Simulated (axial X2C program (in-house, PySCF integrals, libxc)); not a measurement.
**Relativistic diatomic calculation, with input and output: BhCl⁺**

System: BhCl⁺, single determinant with Ω = 5/2.
Method: PW91, two-component X2C with atomic mean-field Coulomb and Gaunt terms, Bh dyall-cv3z, Cl dyall-av3z (cores contracted) (axial X2C program (in-house, PySCF integrals, libxc)).

## The input
```
{"zs": [107, 17], "q": 1, "bas": ["dyall-cv3z", "dyall-av3z"], "levels": ["PBE0", "HF", "PW91"], "cc": true, "r0": 2.4, "thr": -1.0, "nmax": 90, "npts": 10, "nst": 2, "ntry": 6}
```

The line is the task of a batch: nuclear charges, charge, bases, the levels to run, a first guess of the distance and further settings. This report covers PW91 with spin-orbit coupling. The log is that of the reference distance 2.213 Å.

Hardware: 1 thread of Intel Xeon (Granite Rapids), 64 GiB of memory available, shared host.

The run was one of a batch that the task file lists, launched with:
```bash
python <driver script> task.json out
```

## The program's output
```
two-component X2C + atomic mean field  PW91
basis functions 283  fitting functions 1249  grid points 5081
iter        total energy     max residual
   1     -42177.594027967     7.50e-01
   2     -42177.601831259     1.13e-02
   3     -42177.592912248     1.45e-02
   4     -42177.602963474     2.74e-03
   5     -42177.603266076     1.25e-03
   6     -42177.603284396     4.62e-04
   7     -42177.603293284     1.84e-04
   8     -42177.603293600     3.56e-05
   9     -42177.603293682     1.30e-05
  10     -42177.603293688     2.17e-06
  11     -42177.603293688     5.25e-07
converged
one-electron -57641.28300939  Coulomb 15770.39108967  exact exchange 0.00000000  xc functional -688.84763817  nuclear repulsion 434.96310288  atomic mean-field constant -52.82683866
```

## The points of the curve

| R (Å) | E (hartree) | dipole (D; origin at the first atom, positive when the second is positive) | highest filled (eV) | lowest empty (eV) |
| --- | --- | --- | --- | --- |
| 2.080 | −42177.594316 | 0.84 | −11.65 | −11.45 |
| 2.147 | −42177.601187 | 0.67 | −11.77 | −11.46 |
| 2.213 | −42177.603294 | 0.52 | −11.90 | −11.49 |
| 2.291 | −42177.601248 | 0.36 | −12.04 | −11.55 |
| 2.368 | −42177.595766 | 0.21 | −12.15 | −11.61 |

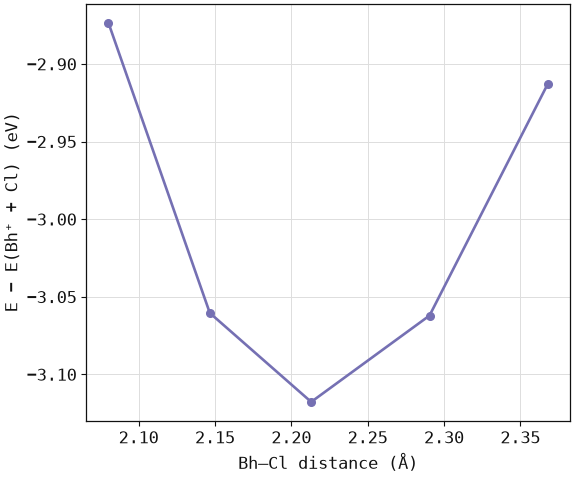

Energy at 5 bond lengths, for one set of occupations held fixed; the line joins the points. A polynomial of degree 3 through 5 points gives rₑ = 2.215 Å, ωₑ = 437.9 cm⁻¹ and Bₑ = 0.1110 cm⁻¹. The minimum lies 3.12 eV below Bh⁺ + Cl, each computed as one determinant at the same level.

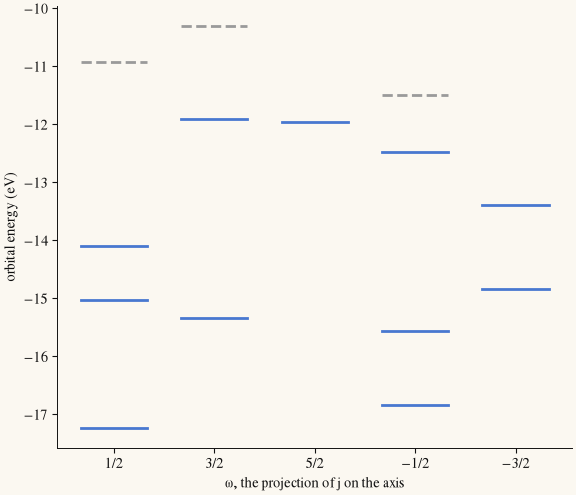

Orbital energies near the frontier at 2.21 Å, filled (solid) and empty (dashed). The highest filled spinor (3/2; 70 % Bh d, 20 % Cl p) lies at −11.90 eV, the lowest empty one (−1/2; 54 % Bh s, 22 % Bh d) at −11.49 eV.

## Key numbers

| quantity | value |
| --- | --- |
| outcome | converged |
| bond length rₑ | 2.215 Å |
| ωₑ | 437.9 cm⁻¹ |
| energy at the minimum | −42177.60329 hartree |
| depth below the fragments | 3.12 eV |
| wall time | 3.3 s |

## Notes

To bear in mind: 5 of the 10 points asked for were kept.
